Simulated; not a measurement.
## Thickness series of a ZrN/ZnO/HfB2 junction

How fast does the current through ZrN/ZnO/HfB2 fall with each added layer? The lower electrode is ZrN rock salt(111), the upper one HfB2 AlB2(0001); the barrier is ZnO wurtzite(0001) (whole bilayers). In the first transport cell, after relaxation, the nearest pair of electrode and barrier is Zr–O at 2.08 Å, along the normal, at the lower face and B–Zn at 2.78 Å, at a slant, at the upper one. All share a net of side 3.271 Å, which strains the lower electrode by +0.6 %, the upper one by +3.8 % and the barrier by -0.6 %, against typed lattice constants near PBE's. The first steps treat the bulk electrodes alone.

Method: PBE DFT, plane waves, PAW files, in the first sound run; inputs show where later runs differ.

### 1. Starting point

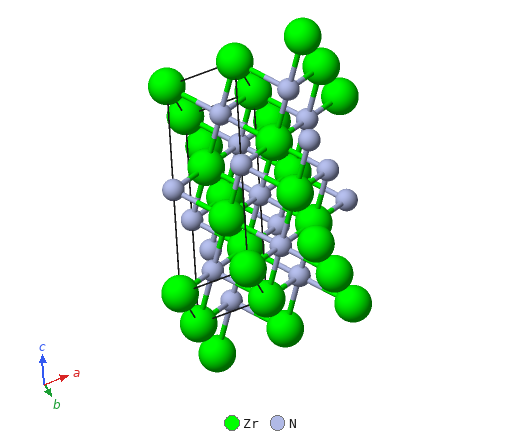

The cell as given, from a free direction (zirconium green, nitrogen light blue). 2×2×1 cells are drawn. Bonds to atoms that aren't drawn are left out. Some periodic images of atoms are drawn too.

### 2. The strained electrode, 6 atoms, electrode ZrN rock salt(111)

The electrode is held to the junction's net and relaxed along the normal; its spacing is used for the ideal lead layers.

Input file input.yaml:

```yaml
crystal:
  lattice:
    - [3.271, 0.0, 0.0]
    - [-1.6355, 2.8327690958, 0.0]
    - [0.0, 0.0, 7.9360406511]
  atoms:
    - { symbol: Zr, position: [0.0, 0.0, 0.0] }
    - { symbol: "N", position: [0.3333333333, 0.6666666667, 0.1666666667] }
    - { symbol: Zr, position: [0.6666666667, 0.3333333333, 0.3333333333] }
    - { symbol: "N", position: [0.0, 0.0, 0.5] }
    - { symbol: Zr, position: [0.3333333333, 0.6666666667, 0.6666666667] }
    - { symbol: "N", position: [0.6666666667, 0.3333333333, 0.8333333333] }
kpoints:
  mp_grid: { grid: [12, 12, 4] }
scf:
  occupations: { method: fermi_dirac, width: 0.1 }
  max_iter: 150
hamiltonian:
  xc: pbe
relax:
  f_tol: 0.01
  max_steps: 40
  cell: { fix: [a, b, angles] }
```

The run is started by

```console
$ dft run input.yaml --threads 4 --pin off --max-ram 10240MiB --backend cpu --events-out ev --progress --plain --runs-dir out
```

Numbers of over 12 decimals in the logs are rounded to 6 here.

Output:

```text
Engine: dft, aarch64-unknown-linux-gnu
Pseudopotentials: kind: paw
Pseudopotential: Zr, paw, valence charge 12, recommended cutoff 420 eV (normal), Zr.paw
Pseudopotential: N, paw, valence charge 5, recommended cutoff 420 eV (normal), N.paw
Functional definition: PBE
  parameter kappa = 0.804
  parameter beta = 0.066725
  exchange = pbe_x(kappa = kappa, mu = beta*pi^2/3)
  correlation = pbe_c(beta = beta)
Crystal: 6 atoms, lattice volume = 73.535 Å³
Basis set: ecut = 420 eV, 1479 PW (Γ), exchange–correlation on 48×48×108 points (8 copies of the dense FFT grid, shifted against one another)
Bands: 32, of which v1, the nominal top of the filled ones, is band 26 counted from 1 (25 counted from 0)
Symmetry: 36 space group operations
Space group: R-3m (ITA 166), of the structure as read, at distance tolerance 4.2e-5 Å
k-points: 69 of 576
Non-local potential: Zr, projectors of the file, l = 0: 3, l = 1: 2, l = 2: 2, l = 3: 2
Non-local potential: N, projectors of the file, l = 0: 2, l = 1: 2, l = 2: 1
PAW form: soft (Blöchl's): semilocal exchange-correlation on the pseudo side does not see the compensation charge
PAW one-centre angular grid: Zr, 590 points (default); XC on 64 Gauss nodes
PAW one-centre angular grid: N, 110 points (default); XC on 64 Gauss nodes
Initial density: superposition of atomic densities (neutral atoms: chi_scale 0, normalization atom), corrected by the library's trained network
Initial wavefunctions: pseudopotential atomic-orbital guess
Functional: x = pbe(κ = 0.804, μ = 0.219515), c = pbe(β = 0.066725)
SCF iter   1: F=—  HF=-13713.961030 eV  |F-HF|=—  |Δ(HF+E_count)|=         —  Δρ=1.25e-3  dr2=1.30e-3  ethr=1.77e-3  ⟨swp⟩=4.7  Hψ=8379  notcnv=0
preconditioner: auto → Kerker (q_TF=auto, 2.567 Å⁻¹)  [metal: Δε(μ)=0.056 eV  Ē_g=17.356 eV  σ=0.100 eV  W_gap=0.14  n_scr=24 (ndim 8)  ℏωp=29.0 eV  f_vac=0.000  D(μ)=1.88/eV (n_scr^D=4)]
SCF iter   2: F=—  HF=-13713.959254 eV  |F-HF|=—  |Δ(HF+E_count)|=   1.78e-3  Δρ=4.66e-4  dr2=1.10e-4  ethr=2.55e-6  ⟨swp⟩=2.0  Hψ=4518  notcnv=0
SCF iter   3: F=—  HF=-13713.959317 eV  |F-HF|=—  |Δ(HF+E_count)|=   6.32e-5  Δρ=2.32e-4  dr2=2.99e-5  ethr=2.16e-7  ⟨swp⟩=2.2  Hψ=3761  notcnv=0
SCF iter   4: F=—  HF=-13713.959319 eV  |F-HF|=—  |Δ(HF+E_count)|=   1.14e-6  Δρ=3.79e-5  dr2=6.23e-7  ethr=5.87e-8  ⟨swp⟩=2.0  Hψ=3754  notcnv=0
iter 5 did not close the SCF: its close was put off for the readings that it lacked (scf_convergence_deferred on its scf_iter line)
SCF iter   5: F=-13713.959319 eV  HF=-13713.959319 eV  |F-HF|=2.93e-8  |Δ(HF+E_count)|=   2.70e-7  Δρ=8.68e-6  dr2=5.26e-8  ethr=1.22e-9  ⟨swp⟩=2.6  Hψ=3914  notcnv=0
SCF iter   6: F=-13713.959319 eV  HF=-13713.959319 eV  |F-HF|=1.07e-10  |Δ(HF+E_count)|=   8.01e-9  Δρ=2.39e-6  dr2=2.52e-9  ethr=1.03e-10  ⟨swp⟩=2.0  Hψ=7079  notcnv=0
SCF 1 converged in 6 iterations: F = -13713.959319 eV  dr2 = 2.52e-9
  greatest PAW one-centre occupation: 0.995 electrons in one spin orbital (limit 2), on the Zr atom at site 4 (counted from 0), in its partial waves of l = 0
relax step   1: F+E_penalty+E_count = -13713.95931884 eV  Δ(F+E_penalty+E_count) = +0.000e0 eV  max|allowed force component| = 3.611e-27 eV/Å  Δτ_max = 0.0000 Å  P = -2.572 GPa  Ω = 73.535 Å³  fix = [a, b, alpha, beta, gamma]  reactions: a -3.305, b -3.305 GPa  (6 SCF iters, dr2 threshold 1.00e-7 eV, accepted)
Crystal: 6 atoms, lattice volume = 73.116 Å³
Basis set: ecut = 420 eV, 1455 PW (Γ), exchange–correlation on 48×48×108 points (8 copies of the dense FFT grid, shifted against one another)
Initial density: handed on by an earlier stage of this run
Initial wavefunctions: those handed on with the density
iter 1 solved again at ethr=1.37e-6 eV; its pass at ethr=3.10e-3 eV (dr2=7.01e-4 eV) is discarded
SCF iter   1: F=—  HF=-13713.960266 eV  |F-HF|=—  |Δ(HF+E_count)|=         —  Δρ=8.92e-4  dr2=6.15e-4  ethr=1.37e-6  ⟨swp⟩=2.2  Hψ=10800  notcnv=0
preconditioner: auto → Kerker (q_TF=auto, 2.569 Å⁻¹)  [metal: Δε(μ)=0.034 eV  Ē_g=17.375 eV  σ=0.100 eV  W_gap=0.09  n_scr=24 (ndim 8)  ℏωp=29.1 eV  f_vac=0.000  D(μ)=1.86/eV (n_scr^D=4)]
SCF iter   2: F=—  HF=-13713.960130 eV  |F-HF|=—  |Δ(HF+E_count)|=   1.36e-4  Δρ=2.38e-4  dr2=3.36e-5  ethr=1.21e-6  ⟨swp⟩=2.0  Hψ=3093  notcnv=0
SCF iter   3: F=—  HF=-13713.960123 eV  |F-HF|=—  |Δ(HF+E_count)|=   7.35e-6  Δρ=1.39e-4  dr2=1.29e-5  ethr=6.59e-8  ⟨swp⟩=1.0  Hψ=2210  notcnv=0
SCF iter   4: F=-13713.960119 eV  HF=-13713.960119 eV  |F-HF|=2.13e-8  |Δ(HF+E_count)|=   3.36e-6  Δρ=1.93e-5  dr2=1.91e-7  ethr=1.18e-9  ⟨swp⟩=2.9  Hψ=9136  notcnv=0
SCF 2 converged in 4 iterations: F = -13713.960119 eV  dr2 = 1.91e-7
relax step   2: F+E_penalty+E_count = -13713.96011938 eV  Δ(F+E_penalty+E_count) = -8.005e-4 eV  max|allowed force component| = 7.112e-26 eV/Å  Δτ_max = 0.0000 Å  P = -1.177 GPa  Ω = 73.116 Å³  energy of the carried Pulay correction = +9.503e-4 eV  fix = [a, b, alpha, beta, gamma]  (4 SCF iters, dr2 threshold 6.00e-7 eV, rejected (line search))
Crystal: 6 atoms, lattice volume = 73.337 Å³
Basis set: ecut = 420 eV, 1467 PW (Γ), exchange–correlation on 48×48×108 points (8 copies of the dense FFT grid, shifted against one another)
iter 1 solved again at ethr=3.83e-7 eV; its pass at ethr=3.10e-3 eV (dr2=1.95e-4 eV) is discarded
SCF iter   1: F=—  HF=-13713.960503 eV  |F-HF|=—  |Δ(HF+E_count)|=         —  Δρ=4.73e-4  dr2=1.71e-4  ethr=3.83e-7  ⟨swp⟩=2.3  Hψ=10599  notcnv=0
preconditioner: auto → Kerker (q_TF=auto, 2.568 Å⁻¹)  [metal: Δε(μ)=0.051 eV  Ē_g=17.361 eV  σ=0.100 eV  W_gap=0.13  n_scr=24 (ndim 8)  ℏωp=29.1 eV  f_vac=0.000  D(μ)=1.87/eV (n_scr^D=4)]
SCF iter   2: F=—  HF=-13713.960465 eV  |F-HF|=—  |Δ(HF+E_count)|=   3.78e-5  Δρ=1.26e-4  dr2=8.40e-6  ethr=3.35e-7  ⟨swp⟩=2.0  Hψ=3094  notcnv=0
SCF iter   3: F=—  HF=-13713.960458 eV  |F-HF|=—  |Δ(HF+E_count)|=   6.60e-6  Δρ=7.18e-5  dr2=3.13e-6  ethr=1.65e-8  ⟨swp⟩=1.1  Hψ=2212  notcnv=0
SCF iter   4: F=—  HF=-13713.960458 eV  |F-HF|=—  |Δ(HF+E_count)|=   1.69e-7  Δρ=9.58e-6  dr2=5.10e-8  ethr=6.13e-9  ⟨swp⟩=2.9  Hψ=3994  notcnv=0
SCF iter   5: F=—  HF=-13713.960458 eV  |F-HF|=—  |Δ(HF+E_count)|=   4.47e-9  Δρ=1.53e-6  dr2=1.25e-9  ethr=1.00e-10  ⟨swp⟩=2.1  Hψ=3296  notcnv=0
SCF iter   6: F=—  HF=-13713.960458 eV  |F-HF|=—  |Δ(HF+E_count)|=  5.29e-10  Δρ=3.73e-7  dr2=6.75e-11  ethr=2.46e-12  ⟨swp⟩=2.9  Hψ=3981  notcnv=0
SCF iter   7: F=-13713.960458 eV  HF=-13713.960458 eV  |F-HF|=1.82e-12  |Δ(HF+E_count)|=  2.91e-11  Δρ=4.12e-8  dr2=8.39e-13  ethr=1.00e-12  ⟨swp⟩=3.9  Hψ=6385  notcnv=0
SCF 3 converged in 7 iterations: F = -13713.960458 eV  dr2 = 8.39e-13
relax step   3: F+E_penalty+E_count = -13713.96045833 eV  Δ(F+E_penalty+E_count) = -1.139e-3 eV  max|allowed force component| = 7.514e-29 eV/Å  Δτ_max = 0.0000 Å  P = -1.916 GPa  Ω = 73.337 Å³  energy of the carried Pulay correction = +4.496e-4 eV  fix = [a, b, alpha, beta, gamma]  reactions: a -2.871, b -2.871 GPa  (7 SCF iters, accepted)
Initial wavefunctions: pseudopotential atomic-orbital guess (no wavefunctions were taken with the density)
iter 1 solved again at ethr=4.31e-8 eV; its pass at ethr=3.10e-3 eV (dr2=2.20e-5 eV) is discarded
SCF iter   1: F=—  HF=-13713.960045 eV  |F-HF|=—  |Δ(HF+E_count)|=         —  Δρ=1.41e-5  dr2=2.05e-8  ethr=4.31e-8  ⟨swp⟩=3.1  Hψ=15008  notcnv=0
preconditioner: auto → Kerker (q_TF=auto, 2.568 Å⁻¹)  [metal: Δε(μ)=0.050 eV  Ē_g=17.362 eV  σ=0.100 eV  W_gap=0.12  n_scr=24 (ndim 8)  ℏωp=29.1 eV  f_vac=0.000  D(μ)=1.87/eV (n_scr^D=4)]
SCF iter   2: F=—  HF=-13713.960041 eV  |F-HF|=—  |Δ(HF+E_count)|=   4.10e-6  Δρ=7.38e-6  dr2=5.36e-9  ethr=4.02e-11  ⟨swp⟩=2.0  Hψ=3702  notcnv=0
SCF iter   3: F=—  HF=-13713.960041 eV  |F-HF|=—  |Δ(HF+E_count)|=   1.53e-8  Δρ=2.56e-6  dr2=5.35e-10  ethr=1.05e-11  ⟨swp⟩=2.1  Hψ=2874  notcnv=0
SCF iter   4: F=-13713.960041 eV  HF=-13713.960041 eV  |F-HF|=3.64e-12  |Δ(HF+E_count)|=   2.13e-9  Δρ=1.16e-7  dr2=4.10e-12  ethr=1.00e-12  ⟨swp⟩=3.0  Hψ=8306  notcnv=0
SCF 4 converged in 4 iterations: F = -13713.960041 eV  dr2 = 4.10e-12
relax step   4: F+E_penalty+E_count = -13713.96004100 eV  Δ(F+E_penalty+E_count) = +4.173e-4 eV  max|allowed force component| = 4.132e-28 eV/Å  Δτ_max = 0.0000 Å  P = -1.925 GPa  Ω = 73.337 Å³  fix = [a, b, alpha, beta, gamma]  reactions: a -2.877, b -2.877 GPa  stress off target by 2.29e-2 GPa on what of the cell is left free  SCF on the basis re-selected at this cell (its energy is not comparable with the rows above)  (4 SCF iters)
basis re-selected at this cell: Δ(F+E_penalty+E_count) = +4.173e-4 eV, ΔP = -0.009 GPa vs the last step (what re-selecting the basis moved, of the pressure what is left beyond the Pulay correction that the steps carried, after the strain that the cell walked since its last selection, with what the two solves' SCF thresholds leave and, on support functions, any second-order correction that the steps lacked; it is no m [...]
SCF converged after 4 iterations
Free energy (F): -13713.960041 eV
Harris-Foulkes:  -13713.960041 eV  (|F-HF|=3.64e-12)
Internal energy: -13713.897390 eV  (E = F + TS)
E sigma→0 (E₀):  -13713.928715 eV
Entropy (-TS):   -0.062651 eV (-10.442 meV/atom)
Fermi energy:    17.407512 eV
--- Per-component energies (eV) ---
  E_band       = -91.373642
  E_kinetic    = 1399.741570
  E_local      = -1893.470112  (includes V_loc(G=0)·N_el)
  E_nonlocal   = 369.381854
  E_hartree    = 569.385540
  E_xc         = -671.984824
  E_vxc        = -811.137381  (∫ρ·V_xc dr)
  E_paw        = -9241.090126  (= ΣΔE_a)
  E_vpaw       = -294.660958  (= ΣTr[D̂ρ^β])
  E_aug_tail   = 0.000343  (compensation charges beyond the density's cutoff)
  E_ewald      = -4245.861635
  E_smearing   = -0.062651  (= −TS)
  E_closure    = 0.000000  (closes the sum)
  Σ components = -13713.960041   (vs F -13713.960041, Δ=0.00e0)
--- Forces (eV/Å), atoms counted from 1 ---
  atom   1  Zr    -0.00000000    -0.00000000     0.00000000
  atom   2  N      0.00000000     0.00000000     0.00000000
  atom   3  Zr    -0.00000000     0.00000000     0.00000000
  atom   4  N      0.00000000    -0.00000000     0.00000000
  atom   5  Zr     0.00000000     0.00000000     0.00000000
  atom   6  N     -0.00000000     0.00000000    -0.00000000
  max |Σ_I F_I| component: 3.25e-28 eV/Å
--- Stress (GPa, compression-positive) ---
       -2.876664       0.000000      -0.000000
        0.000000      -2.876664       0.000000
       -0.000000       0.000000      -0.022876
  P = ⅓ Tr σ = -1.9254 GPa (-19.254 kbar)
--- Relaxed structure (3 steps of the walk, 2 accepted, 1 SCFs on fresh bases) ---
  F+E_penalty+E_count = -13713.96004100 eV   max|allowed force component| = 4.132e-28 eV/Å   (the final SCF, on the basis selected at the relaxed cell)
  cell:  # Å, volume = 73.3366 Å³
    - [3.271000, 0, 0]
    - [-1.635500, 2.832769, 0]
    - [0, 0, 7.914603]
  atoms:
    - { symbol: Zr, position: [0, 0, 0] }
    - { symbol: N, position: [0.333333, 0.666667, 0.166667] }
    - { symbol: Zr, position: [0.666667, 0.333333, 0.333333] }
    - { symbol: N, position: [0, 0, 0.5] }
    - { symbol: Zr, position: [0.333333, 0.666667, 0.666667] }
    - { symbol: N, position: [0.666667, 0.333333, 0.833333] }
```

The job ended after 6.4 s (4 threads of Arm Neoverse V2, shared host; peak memory 0.47 GiB).

This run has no spin polarisation although its electron count is odd.

Step by step:

```tsv
step	energy less that of the first step (eV)	largest force component (eV/Å)	pressure (GPa)	volume (Å³)
1	0.0000	0.0000	-2.57	73.54
2	-0.0008	0.0000	-1.18	73.12
3	-0.0011	0.0000	-1.92	73.34
4*	-0.0007	0.0000	-1.93	73.34
```

Relaxation steps marked * repeat the geometry before them on a plane-wave basis chosen anew for their cell, so energy and pressure can jump there. Relaxation step 2 was tried and not accepted.

The run keeps the 36 symmetry operations that it works with, so distortions that break them were not tested.

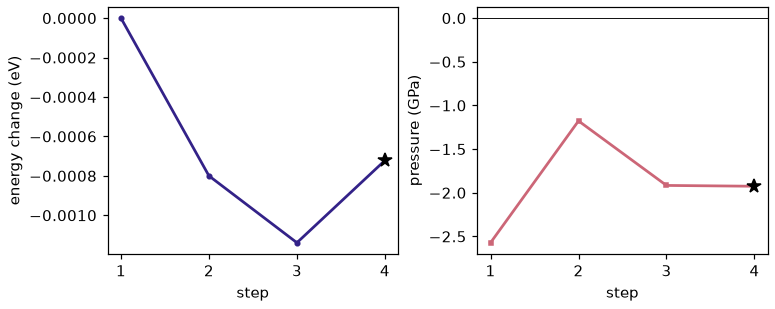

Energy and pressure along the relaxation. Stars mark steps on a basis chosen anew.

```tsv
conventional cell, symmetrised	before	after	change
a (Å)	3.271	3.271	+0.0 %
b (Å)	3.271	3.271	+0.0 %
c (Å)	7.936	7.915	-0.3 %
volume (Å³/atom)	12.26	12.22	-0.3 %
```

The relaxed structure:

```xyz
6
Lattice="3.2710 0.0000 0.0000 -1.6355 2.8328 0.0000 0.0000 0.0000 7.9146" Properties=species:S:1:pos:R:3 pbc="T T T"
Zr    0.0000    0.0000    0.0000
N     0.0000    1.8885    1.3191
Zr    1.6355    0.9443    2.6382
N     0.0000    0.0000    3.9573
Zr    0.0000    1.8885    5.2764
N     1.6355    0.9443    6.5955
```

Numbers from this step:

```
free energy  : -13713.9600 eV
Fermi energy : 17.41 eV
pressure     : -1.925 GPa
```

(Part 1 of 6 ends here.)

[Logs are printed without paths, hosts, clocks, repeated set-up lines and the standing remarks that a program may print on its own settings, such as how far it seeks lower states.]

[Hosts, paths, dates, database ids (printed as entryN), source tags and the programs' standing remarks are cut or masked in the printed files.]
